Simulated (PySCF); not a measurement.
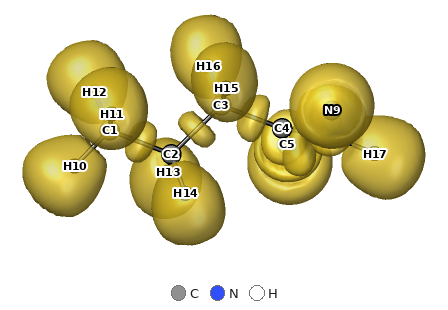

C7H8N2 (SMILES CCC/C(C#N)=C\C#N). Isosurface of the electron localisation function at 0.8 (yellow), seen from one side. Core shells and regions of very low density are left out.

Geometry: PBE0-D3(BJ)/def2-SVP.

Level of theory: PySCF, wB97X-D/def2-SVPD, SCF density, gas phase.

```csv
atom,x (Å),y (Å),z (Å)
C,2.4794,-0.6155,-0.3076
C,1.4077,0.2613,0.3181
C,0.0812,0.1869,-0.4419
C,-0.9783,1.0676,0.1516
C,-0.7537,2.4820,0.0846
N,-0.5364,3.6185,0.0088
C,-2.1030,0.6272,0.7610
C,-2.4090,-0.7568,0.8873
N,-2.6680,-1.8822,0.9997
H,3.4231,-0.5475,0.2528
H,2.1746,-1.6737,-0.3207
H,2.6857,-0.3151,-1.3470
H,1.7506,1.3092,0.3529
H,1.2337,-0.0409,1.3642
H,-0.2884,-0.8497,-0.4605
H,0.2423,0.4939,-1.4898
H,-2.8233,1.3325,1.1838
```

**What do the ELF domains correspond to?**

The surface consists of six regions between bonded C–C atoms (shared pairs), two regions between bonded C–N atoms (shared pairs), eight regions around hydrogen nuclei and two lobes on N, pointing away from the bonds (lone pairs).

Values along some short contacts:
C–N (1.16 Å): the ELF peaks at about 0.90 between the atoms; a multiple bond. C–C (1.35 Å): the ELF peaks at about 0.95 between the atoms: a covalent bond.

Cost: the TDDFT wB97X-D/def2-SVPD run behind this (17 atoms in its input) took 2.2 min (wall time) on one thread of AMD EPYC, with a peak memory of 1.1 GiB. The host was shared with other jobs, which can slow a run.
